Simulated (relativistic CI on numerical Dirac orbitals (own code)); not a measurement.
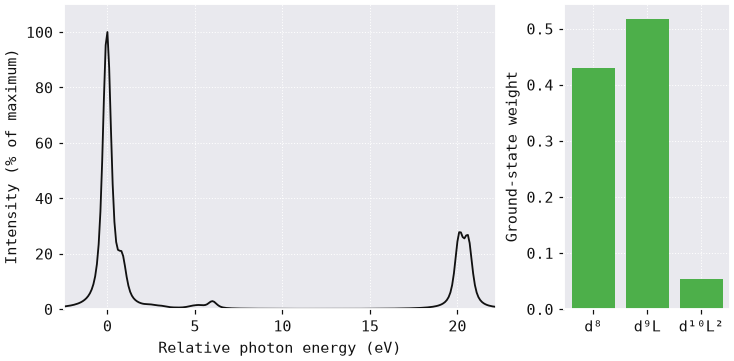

L₂,₃ X-ray absorption of nominal Cu³⁺ (d⁸) with Δ = −0.7, U_dd = 7.2, U_pd = 6.8, 10Dq = 1.3 (ligand 1.4), V(eg) = 2.4, V(t2g) = −1.06 eV, final-state hopping scaled by 1. Charge-transfer multiplet model of a cubic metal–ligand cluster, up to 2 ligand holes (L), atomic integrals computed for Dirac–Coulomb–Breit ions and scaled by 0.7, 300 K, Voigt broadening (Lorentzian 0.4 eV, Gaussian 0.3 eV). Energies are counted from the highest peak in the lower part of the range.

**Describe the spectrum and the ground state.**

The main maxima lie at 0.0 eV (100), 20.1 eV (28) and 20.6 eV (27), heights in % of the largest. The features below about 12 eV belong to the L₃ edge, those above mostly to the L₂ edge. The ground state is 43 % d⁸, 52 % d⁹L and 5 % d¹⁰L², with 8.62 d electrons and S = 1.00.
